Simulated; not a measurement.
A series of calculations on CH$_{6}$AlN

Part 1: Relaxation

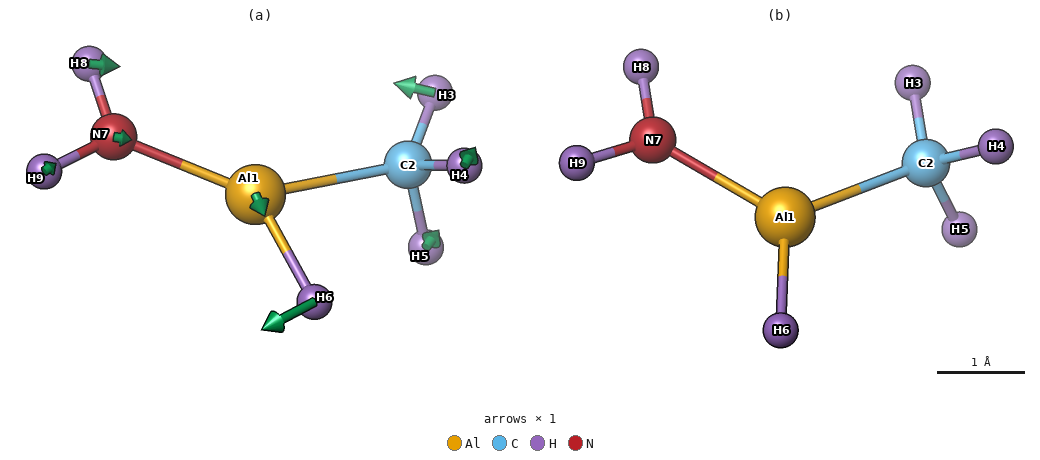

The structure of CH6AlN before (left) and after (right) a relaxation, at one scale. The green arrows give the displacements, at their true length.

Style: ball-and-stick. Shown at a tilt.

The run was meant to prepare an end point of a later path (reaction) calculation, from a guessed geometry; whether the relaxed structure still is that end point isn't judged here.

All numbers below come from RKS PBE0/def2-SVP. Set-up: no spin polarisation; force threshold 0.03 eV/Å; at most 50 steps.

> What changed between the two?

The energy falls by 0.706 eV in 7 geometry steps. Largest force component: 1.7 eV/Å at the start, 0.01 eV/Å at the end. The atom that moves furthest after the best rigid fit is H6 (0.81 Å). By element the largest moves are H 0.81 Å, Al 0.31 Å, N 0.23 Å, C 0.03 Å. Among the contacts that change: Al1–H6 1.554 → 1.592 Å, Al1–C2 1.943 → 1.956 Å, Al1–N7 1.766 → 1.776 Å. Bond angles that change, for instance: C2–Al1–H6 84.5° → 123.3°, C2–Al1–N7 140.5° → 120.6°, H6–Al1–N7 135.0° → 116.1°.

Part 2: Relaxation

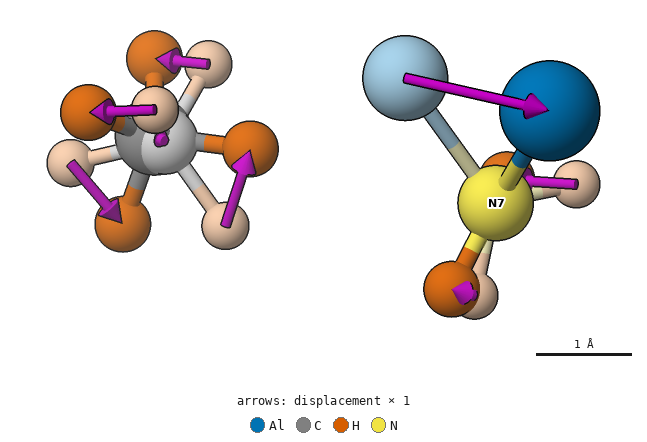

This is a relaxation of CH6AlN. The starting structure is drawn faded, the final one solid; purple arrows show the displacements, at their true length. The two geometries are superimposed by the best rigid fit.

The picture is a ball-and-stick view, seen from a free direction.

The run was meant to prepare an end point of a later path (reaction) calculation, from a guessed geometry; whether the relaxed structure still is that end point isn't judged here.

Theory: RKS PBE0/def2-SVP.

The input:
```yaml
crystal:
  periodic: [false, false, false]
  atoms:
    - { symbol: Al, position_ang: [0.228327, 0.249837, -1.395227] }
    - { symbol: C, position_ang: [1.345588, -0.073054, 1.563197] }
    - { symbol: H, position_ang: [0.337046, -0.506543, 1.58255] }
    - { symbol: H, position_ang: [1.881156, -0.342937, 2.485255] }
    - { symbol: H, position_ang: [1.27103, 1.021034, 1.495743] }
    - { symbol: H, position_ang: [1.901305, -0.451015, 0.687673] }
    - { symbol: "N", position_ang: [-1.45699, 0.060718, -0.771541] }
    - { symbol: H, position_ang: [-1.861904, -0.726529, -0.269287] }
    - { symbol: H, position_ang: [-2.180858, 0.768489, -0.892362] }
basis:
  gaussian: { orbitals: def2-SVP }
hamiltonian:
  xc: pbe0
relax:
  f_tol: 0.03
  max_steps: 50
```

Command:
```bash
dft run input.yaml --threads 1 --pin off --max-ram 2048MiB --backend cpu --events-out ev --progress --plain --runs-dir out
```

Q: Describe the change and its energy.

A: After 23 accepted moves (27 points after the start) the energy has fallen by 0.141 eV. The largest force component goes from 0.28 to 0.0061 eV/Å. The line search rejected the trial steps at points 9, 14, 16, 20 of the run, counted from 0. The forces were under the threshold at step 8 (counted from 0), but the run went on from there. Al1 moves most after the best rigid fit: 1.70 Å. Largest moves by element: Al 1.70 Å, H 0.91 Å, C 0.18 Å, N 0.12 Å. Bond angles that change, for instance: Al1–N7–H9 123.3° → 126.0°, Al1–N7–H8 128.5° → 126.0°.

Limits of the set-up: the start holds two separate molecules, 2.8 Å apart at their closest, whose relative position is a soft coordinate and is computed without a dispersion correction.

Part 3: Path

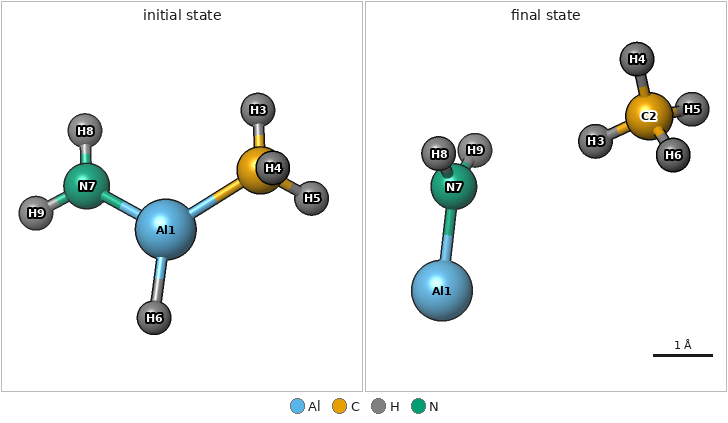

The two relaxed end points of a path for CH₆AlN. A ball-and-stick model, seen at a tilt.

Computed with RKS PBE0/def2-SVP.

Set-up: 7 movable images; climbing image; force threshold 0.05 eV/Å; iteration limit 60.

Start:
```xyz
9

Al    0.4813    0.1848   -0.1134
C     0.9447   -0.1083    1.7645
H     0.0826   -0.4104    2.3805
H     1.7171   -0.8897    1.8661
H     1.3694    0.8061    2.2131
H     1.5421    0.6150   -1.2193
N    -1.1912   -0.0205   -0.6748
H    -1.9820   -0.2880   -0.0987
H    -1.4993    0.1110   -1.6320
```

End:
```xyz
9

Al   -1.2133    0.7767   -2.3964
C     1.4803   -0.0416    1.6438
H     0.6838    0.0139    0.8889
H     1.3138   -0.9086    2.2977
H     1.4799    0.8749    2.2494
H     2.4530   -0.1450    1.1444
N    -1.5026   -0.0128   -0.7972
H    -1.3618   -0.9990   -0.5826
H    -1.8684    0.4416    0.0381
```

Predict the minimum-energy path and its barrier.

Forward barrier 3.36 eV, backward barrier 2.51 eV, with image 2 at the top; the reaction energy is +0.85 eV. Breaking: Al1–C2 (1.96 → 2.22 at the top → 4.92 Å), Al1–H6 (1.59 → 1.58 at the top → 5.18 Å). Forming: C2–H6 (3.13 → 1.72 at the top → 1.10 Å). The band is converged.

Energies of the converged images:

```tsv
image	path (Å)	E (eV)
0	0.00	0.000
1	1.62	0.044
2	3.24	3.360
3	4.19	1.066
4	5.14	0.894
5	6.08	0.888
6	7.03	0.871
7	7.98	0.852
8	8.93	0.849
```

The geometry at the top of the path:

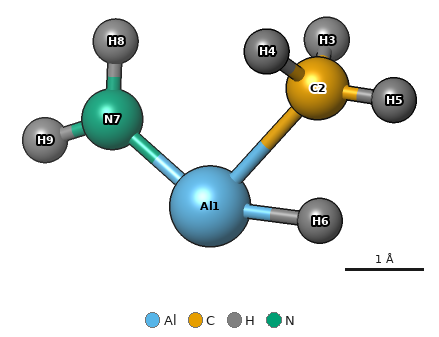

Wall times: PBE0/def2-SVP relaxation (2 runs, 9 atoms), 21 to 64 s each; PBE0/def2-SVP vibrational analysis, 87 s; PBE0/def2-SVP path search (9 atoms), 7.8 min. They ran on one thread of Arm Neoverse V1. This isn't a like-for-like benchmark. The hosts were shared with other jobs. The program was a development build.
